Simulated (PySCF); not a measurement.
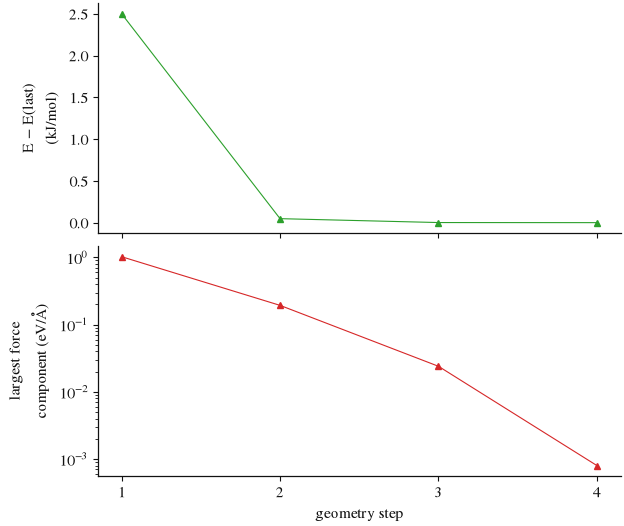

History of a geometry optimisation. The start has point group C∞v, which is kept. A held symmetry can leave a saddle point.

IOF molecule; RKS-based PBE0, I def2-TZVP with ECP28, O def2-TZVP, F def2-TZVP; non-relativistic Hamiltonian with scalar-relativistic core potentials; density fitting in PySCF 2.14.0.

How did it end, and what did it gain?

The optimisation met its thresholds at geometry 4, counting the start as the first. The energy fell by about 2.5 kJ/mol from the first step to the last. The largest force component goes from about 1 eV/Å at the start to 8 × 10⁻⁴ eV/Å at the end.

Run time: the PySCF run behind this (3 atoms in its input) needed 7.3 s on 4 threads (processor not recorded).
